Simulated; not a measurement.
**Run report: WSe3, single-point calculation**

- system: WSe3 (Pm-3m, 4 atoms in the cell)
- method: DFT PBE, scalar-relativistic, plane waves, PAW, spin-polarised

The structure was made by swapping elements on the sites of another compound; it need not be a known phase. It belongs to a series of runs on one base structure; here: ReO3 type (Pm-3m, No. 221). Figures and captions count atoms from 1; the log counts them from 0 in places.

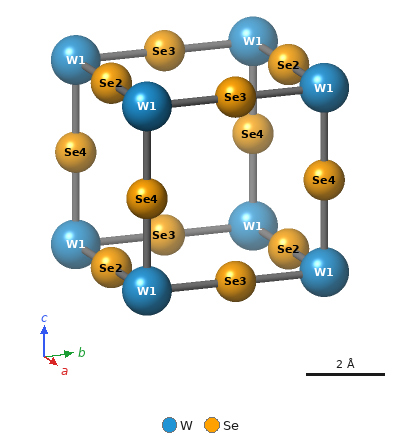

Fig. 1: The input geometry (ball-and-stick view of the cell of the calculation, seen slightly off an axis; atoms are numbered from 1 in the order of the input). Near neighbours in the crystal (not all of them lie inside the picture): W has 6 Se at 2.46 Å; Se has 2 W at 2.46 Å.

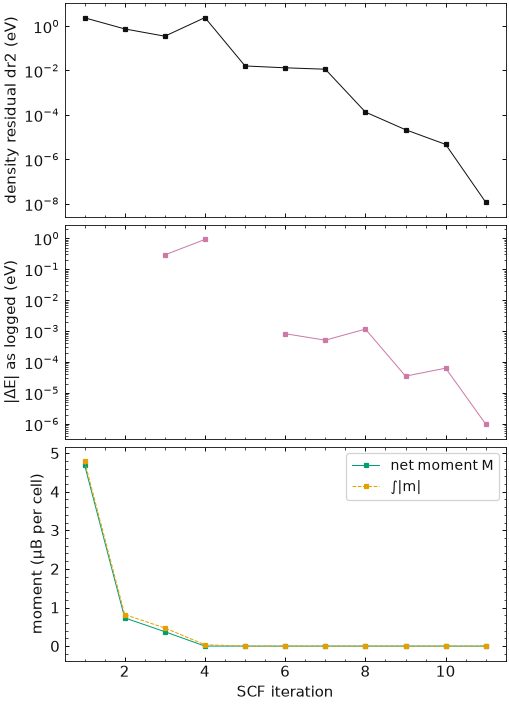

Fig. 2: Convergence of the self-consistent field: density residual dr2, size of the energy change and magnetic moment against the SCF iteration. The residual comes down, with one marked jump up, by a factor of about 7, at step 4. The net moment goes from 4.7 to 0.0 μB per cell, and ∫|m| falls to zero.

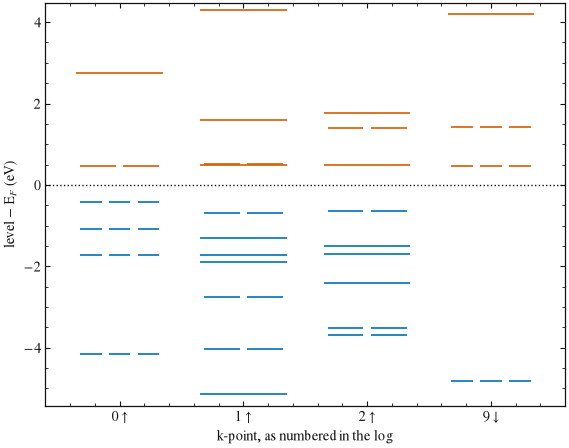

Fig. 3: Kohn–Sham levels near the Fermi level (dotted) at the few k-points that the log prints; levels within 0.02 eV of each other stand side by side. The system is metallic on the full mesh.

The input that produced these results follows, with the program's output.

The input:
```yaml
crystal:
  lattice:
    - [4.9218955582, 0.0, 0.0]
    - [0.0, 4.9218955582, 0.0]
    - [0.0, 0.0, 4.9218955582]
  atoms:
    - { symbol: W, position: [0.0, 0.0, 0.0] }
    - { symbol: Se, position: [0.5, 0.0, 0.0] }
    - { symbol: Se, position: [0.0, 0.5, 0.0] }
    - { symbol: Se, position: [0.0, 0.0, 0.5] }
basis:
  ecutwfc: 420
kpoints:
  mp_grid: { grid: [4, 4, 4] }
hamiltonian:
  xc: pbe
scf:
  occupations: { method: gaussian, width: 0.1 }
  lower_state_search: "off"
output:
  forces: true
  stress: true
  eigenvalues: true
  populations: true
magnetization:
  spin_polarized: true
```

Command:
```bash
dft run input.yaml --threads 1 --pin off --max-ram 2560MiB --backend cpu --events-out ev --progress --plain --runs-dir out
```

Output:
```
Engine: dft, aarch64-unknown-linux-gnu
Pseudopotentials: kind: paw
Pseudopotential: W, paw, valence charge 14, recommended cutoff 420 eV (normal), W.paw
Pseudopotential: Se, paw, valence charge 16, recommended cutoff 420 eV (normal), Se.paw
Functional definition: PBE
  parameter kappa = 0.804
  parameter beta = 0.06672455060314922
  exchange = pbe_x(kappa = kappa, mu = beta*pi^2/3)
  correlation = pbe_c(beta = beta)
Crystal: 4 atoms, lattice volume = 119.233 Å³
Basis set: ecut = 420 eV, 2325 PW (Γ), exchange–correlation on 72×72×72 points (8 copies of the dense FFT grid, shifted against one another)
Bands: 38, of which v1, the nominal top of the filled ones, is band 31 counted from 1 (30 counted from 0)
Symmetry: 48 space group operations
Space group: Pm-3m (ITA 221), of the structure as read, at distance tolerance 4.9e-5 Å
k-points: 10 of 64
Non-local potential: W, projectors of the file, l = 0: 3, l = 1: 2, l = 2: 2, l = 3: 1
Non-local potential: Se, projectors of the file, l = 0: 2, l = 1: 2, l = 2: 3, l = 3: 1
PAW form: soft (Blöchl's): semilocal exchange-correlation on the pseudo side does not see the compensation charge
PAW one-centre angular grid: W, 590 points (default); XC on 64 Gauss nodes
PAW one-centre angular grid: Se, 590 points (default); XC on 64 Gauss nodes
Initial density: superposition of atomic densities (chi_scale 0.1, normalization cell, long waves kept (reshape's long-wave potential 0.00 eV rms))
Initial wavefunctions: pseudopotential atomic-orbital guess
Functional: x = pbe(κ = 0.804, μ = 0.2195149727645171), c = pbe(β = 0.06672455060314922)
iter 1 solved again at ethr=1.44e-3 eV; its pass at ethr=3.10e-3 eV (dr2=8.92e-1 eV) is discarded
SCF iter   1: F=—  HF=-26787.744050 eV  |F-HF|=—  |Δ(HF+E_count)|=         —  Δρ=3.81e-2 (↑3.81e-2 ↓3.43e-2)  dr2=2.36e0  dr2_m=1.22e0  M=4.694 μB ∫|m|=4.789 μB  ethr=1.44e-3  ⟨swp⟩=1.0  Hψ=1840  notcnv=0
Mixer restart at iter 1: flushing history
SCF iter   2: F=—  HF=-26790.417880 eV  |F-HF|=—  |Δ(HF+E_count)|=         —  Δρ=3.28e-2 (↑3.28e-2 ↓2.81e-2)  dr2=7.44e-1  dr2_m=8.40e-1  M=0.731 μB ∫|m|=0.818 μB  β_m=0.30  ethr=1.44e-3  ⟨swp⟩=3.4  Hψ=1395  notcnv=0  defer=16
preconditioner: auto → none  [metal: Δε(μ)=0.068 eV  Ē_g=8.867 eV  σ=0.100 eV  W_gap=0.36  n_scr=26 (ndim 8)  ℏωp=16.7 eV  f_vac=0.212  D(μ)=5.42/eV (n_scr^D=56)  sad-step TF]
SCF iter   3: F=—  HF=-26790.706901 eV  |F-HF|=—  |Δ(HF+E_count)|=   2.89e-1  Δρ=2.48e-2 (↑2.48e-2 ↓2.24e-2)  dr2=3.50e-1  dr2_m=5.23e-1  M=0.373 μB ∫|m|=0.469 μB  β_m=0.65  ethr=1.20e-3  ⟨swp⟩=2.0  Hψ=957  notcnv=0  defer=18
SCF iter   4: F=—  HF=-26791.617452 eV  |F-HF|=—  |Δ(HF+E_count)|=   9.11e-1  Δρ=1.46e-2 (↑1.46e-2 ↓1.38e-2)  dr2=2.41e0  dr2_m=1.14e-3  M=0.000 μB ∫|m|=0.035 μB  β_m=0.38  ethr=5.65e-4  ⟨swp⟩=3.1  Hψ=1268  notcnv=0  defer=25  recentre
Mixer restart at iter 4: flushing history
SCF iter   5: F=—  HF=-26791.213003 eV  |F-HF|=—  |Δ(HF+E_count)|=         —  Δρ=1.27e-3 (↑1.27e-3 ↓1.27e-3)  dr2=1.60e-2  dr2_m=0.00e0  M=0.000 μB ∫|m|=0.000 μB  β_m=0.45  ethr=5.65e-4  ⟨swp⟩=6.1  Hψ=1048  notcnv=0  defer=11
SCF iter   6: F=—  HF=-26791.213827 eV  |F-HF|=—  |Δ(HF+E_count)|=   8.24e-4  Δρ=1.23e-3 (↑1.23e-3 ↓1.23e-3)  dr2=1.32e-2  dr2_m=0.00e0  M=0.000 μB ∫|m|=0.000 μB  β_m=0.44  ethr=2.58e-5  ⟨swp⟩=2.3  Hψ=602  notcnv=0  defer=12
SCF iter   7: F=—  HF=-26791.214336 eV  |F-HF|=—  |Δ(HF+E_count)|=   5.09e-4  Δρ=1.00e-3 (↑1.00e-3 ↓1.00e-3)  dr2=1.14e-2  dr2_m=0.00e0  M=0.000 μB ∫|m|=0.000 μB  β_m=0.37  ethr=2.13e-5  ⟨swp⟩=2.0  Hψ=458  notcnv=0  defer=12
SCF iter   8: F=—  HF=-26791.213178 eV  |F-HF|=—  |Δ(HF+E_count)|=   1.16e-3  Δρ=1.86e-4 (↑1.86e-4 ↓1.86e-4)  dr2=1.34e-4  dr2_m=0.00e0  M=0.000 μB ∫|m|=0.000 μB  β_m=0.58  ethr=1.83e-5  ⟨swp⟩=2.0  Hψ=398  notcnv=0  defer=12
SCF iter   9: F=—  HF=-26791.213213 eV  |F-HF|=—  |Δ(HF+E_count)|=   3.51e-5  Δρ=4.99e-5 (↑4.99e-5 ↓4.99e-5)  dr2=2.15e-5  dr2_m=0.00e0  M=0.000 μB ∫|m|=0.000 μB  β_m=0.46  ethr=2.16e-7  ⟨swp⟩=2.1  Hψ=521  notcnv=0  defer=12
SCF iter  10: F=—  HF=-26791.213150 eV  |F-HF|=—  |Δ(HF+E_count)|=   6.36e-5  Δρ=2.44e-5 (↑2.44e-5 ↓2.44e-5)  dr2=4.68e-6  dr2_m=0.00e0  M=0.000 μB ∫|m|=0.000 μB  β_m=0.73  ethr=3.47e-8  ⟨swp⟩=2.6  Hψ=637  notcnv=0  defer=12
SCF iter  11: F=-26791.213149 eV  HF=-26791.213149 eV  |F-HF|=5.71e-9  |Δ(HF+E_count)|=   9.83e-7  Δρ=1.89e-6 (↑1.89e-6 ↓1.89e-6)  dr2=1.15e-8  dr2_m=0.00e0  M=0.000 μB ∫|m|=0.000 μB  ethr=1.61e-10  ⟨swp⟩=7.3  Hψ=1760  notcnv=0
SCF 1 converged in 11 iterations: F = -26791.213149 eV  dr2 = 1.15e-8
  greatest PAW one-centre occupation: 1.000 electrons in one spin orbital (limit 2), on the Se atom at site 2 (counted from 0), in its partial waves of l = 2
SCF converged after 11 iterations
Magnetization: 0.0000 μB (31.0000 up, 31.0000 down)
Absolute magnetization: 0.0000 μB (∫|ρ↑−ρ↓|)
Spin contamination: 0.0000 ħ² per cell (⟨S²⟩ above its minimum at these occupations)
Per-site moments (μB) at R_I (Å): [(0.0, 1.01514095887875), (0.0, 1.01514095887875), (0.0, 1.01514095887875), (0.0, 1.01514095887875)]
Free energy (F): -26791.213149 eV
Harris-Foulkes:  -26791.213149 eV  (|F-HF|=5.71e-9)
Internal energy: -26791.213147 eV  (E = F + TS)
E sigma→0 (E₀):  -26791.213148 eV
Entropy (-TS):   -0.000001 eV (-0.000 meV/atom)
Fermi energy:    6.796738 eV
--- Per-component energies (eV) ---
  E_band       = -1534.043622
  E_kinetic    = 803.848381
  E_local      = -10319.365154  (includes V_loc(G=0)·N_el)
  E_nonlocal   = -1787.172907
  E_hartree    = 4883.261366
  E_xc         = -577.144065
  E_vxc        = -530.030027  (∫ρ·V_xc dr)
  E_paw        = -14296.150075  (= ΣΔE_a)
  E_vpaw       = 532.161511  (= ΣTr[D̂ρ^β])
  E_aug_tail   = -0.001831  (compensation charges beyond the density's cutoff)
  E_ewald      = -5498.488861
  E_smearing   = -0.000001  (= −TS)
  E_closure    = -0.000000  (closes the sum)
  Σ components = -26791.213149   (vs F -26791.213149, Δ=0.00e0)
--- Forces (eV/Å), atoms counted from 1 ---
  atom   1  W     -0.00000000     0.00000000    -0.00000000
  atom   2  Se     0.00000000    -0.00000000     0.00000000
  atom   3  Se    -0.00000000     0.00000000    -0.00000000
  atom   4  Se    -0.00000000     0.00000000     0.00000000
  max |Σ_I F_I| component: 8.28e-30 eV/Å
--- Stress (GPa, compression-positive) ---
        1.008169       0.000000       0.000000
       -0.000000       1.008169       0.000000
        0.000000       0.000000       1.008169
  P = ⅓ Tr σ = 1.0082 GPa (10.082 kbar)
--- Band table (eV; the first three rows and the last of 20) ---
  k-point 0 ↑: bands = ["-68.6593", "-40.9383", "-40.9383", "-40.9379", "-40.9083", "-40.9083", "-40.9083", "-40.9049", "-40.9049", "-40.9049", "-40.8828", "-40.8828", "-40.8823", "-40.8823", "-40.8823", "-40.8813", "-32.8828", "-32.8828", "-32.8828", "-7.4504", "-5.9705", "-5.9705", "2.6386", "2.6386", "2.6386", "5.0635", "5.0635", "5.0635", "5.7162", "5.7162", "5.7162", "6.3726", "6.3726", "6.3726", "7.2655", "7.2655", "9.5398", "11.5545"]
  k-point 1 ↑: bands = ["-68.6593", "-40.9406", "-40.9383", "-40.9380", "-40.9083", "-40.9078", "-40.9078", "-40.9055", "-40.9055", "-40.9049", "-40.8828", "-40.8826", "-40.8823", "-40.8823", "-40.8823", "-40.8815", "-32.8826", "-32.8826", "-32.8794", "-7.2464", "-5.9610", "-5.9470", "1.6587", "2.7602", "2.7602", "4.0355", "4.0355", "4.9027", "5.0763", "5.4917", "6.1092", "6.1092", "7.2758", "7.3106", "7.3106", "8.4023", "11.1017", "12.8724"]
  k-point 2 ↑: bands = ["-68.6593", "-40.9430", "-40.9383", "-40.9381", "-40.9083", "-40.9067", "-40.9067", "-40.9066", "-40.9066", "-40.9049", "-40.8828", "-40.8823", "-40.8823", "-40.8823", "-40.8823", "-40.8818", "-32.8823", "-32.8823", "-32.8760", "-7.0216", "-5.9514", "-5.9179", "0.7626", "3.1062", "3.1062", "3.2690", "3.2690", "4.3746", "5.0892", "5.2903", "6.1489", "6.1489", "7.2837", "8.1916", "8.1916", "8.5544", "12.9295", "13.4427"]
  k-point 9 ↓: bands = ["-68.6593", "-40.9431", "-40.9431", "-40.9431", "-40.9070", "-40.9070", "-40.9070", "-40.9063", "-40.9063", "-40.9063", "-40.8827", "-40.8822", "-40.8822", "-40.8822", "-40.8820", "-40.8820", "-32.8749", "-32.8749", "-32.8749", "-5.8355", "-5.8355", "-5.8355", "-0.6063", "1.3149", "1.3149", "1.9707", "1.9707", "1.9707", "7.2627", "7.2627", "7.2627", "8.2081", "8.2081", "8.2081", "10.9936", "13.0757", "13.0757", "13.0757"]
--- Löwdin populations: 4 sites ---
  site symbol       q [e]    m [muB]
     0      W     13.4469     0.0000
     1     Se     16.1271     0.0000
     2     Se     16.1271     0.0000
     3     Se     16.1271     0.0000
  spilling = 0.002771 (of n_electrons = 62.000000)
```

File populations.tsv:
```
# site	symbol	l	j	q_up	q_dn
# orbitals = lowdin
# n_electrons = 62.000000
# spilling = 0.002771
0	W	0_5S	-	0.987239	0.987239
0	W	0_6S	-	0.291318	0.291318
0	W	1_5P	-	2.994364	2.994364
0	W	2_5D	-	2.450514	2.450514
1	Se	0_4S	-	0.898891	0.898891
1	Se	1_4P	-	2.164721	2.164721
1	Se	2_3D	-	4.999939	4.999939
2	Se	0_4S	-	0.898891	0.898891
2	Se	1_4P	-	2.164721	2.164721
2	Se	2_3D	-	4.999939	4.999939
3	Se	0_4S	-	0.898891	0.898891
3	Se	1_4P	-	2.164721	2.164721
3	Se	2_3D	-	4.999939	4.999939
```

Key numbers:

| quantity | value |
| --- | --- |
| outcome | converged |
| space group (tolerance 0.01 Å) | Pm-3m (221) |
| electrons treated | 62 |
| free energy | −26791.2131 eV |
| Fermi energy | 6.797 eV |
| gap on the k-point mesh | none (metallic) |
| net moment of the cell | 0.00 μB |
| integrated absolute moment | 0.00 μB |
| pressure | 1.01 GPa |
| largest force (length of the vector) | under 0.001 eV/Å |
| hardware | 1 thread of Arm Neoverse V1, 24 GiB of memory available, shared host |
| wall time | 6.9 s |
| peak memory | 0.41 GiB |

Warnings of the run: spin is on but no starting moments are given. Spin–orbit coupling is left out, which matters for W.
